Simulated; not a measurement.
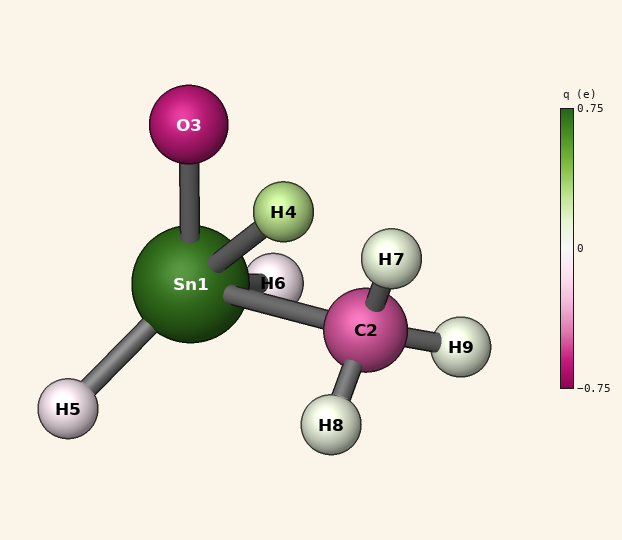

Atoms are coloured by their Mulliken charges. Geometry: start. Method: RKS PBE0-D4/def2-SVP, core potentials on Sn.

Give the Mulliken charges atom by atom.

```tsv
atom	value (e)
Sn1	0.70
C2	−0.50
O3	−0.60
H4	0.28
H5	−0.08
H6	−0.08
H7	0.11
H8	0.09
H9	0.09
```

Mulliken values depend strongly on the basis set and can even reverse the polarity of a bond.

Timing: the PBE0-D4/def2-SVP run behind this (9 atoms in its input) took 35 s on 4 threads of Arm Neoverse V2. The host was shared, so the time is rough. The program was a development build.
